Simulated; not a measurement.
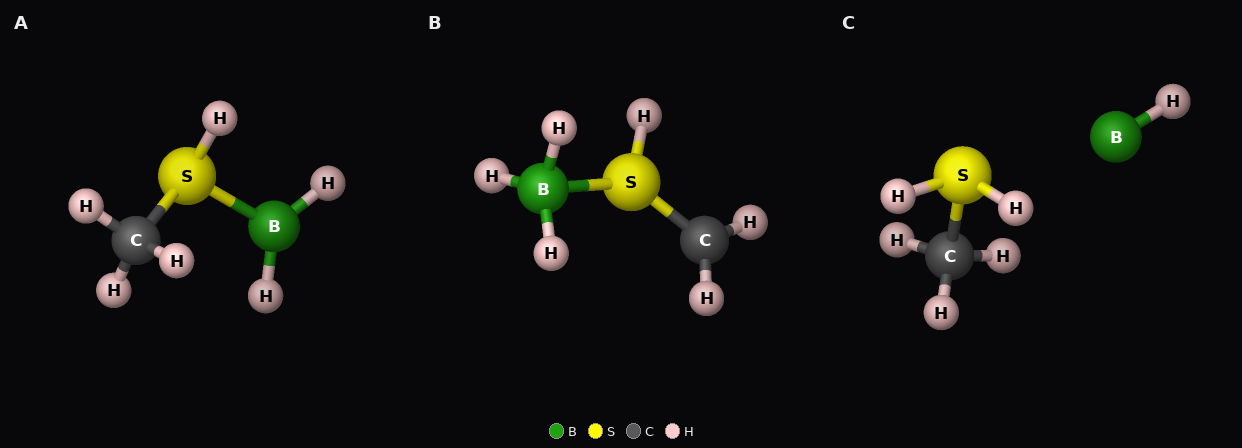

3 stationary structures of one formula. State: charge +1, singlet. Geometries: PBE-D4/def2-SVP. Electronic energies: PBE-D4/def2-SVP, without zero-point energy. No frequency run is at hand to confirm each as a minimum. Each is one conformer, not always the lowest.

> Which is lowest in energy, and by how much?

A is lowest; B lies 52.7 kcal/mol above it, C lies 93.3 kcal/mol above it.

Cost: 3 timed runs behind this (inputs of 9 atoms) needed 13 to 29 s of wall time each, on 2 threads of Arm Neoverse V2. The hosts were shared, so the times are rough. The program was a development build.
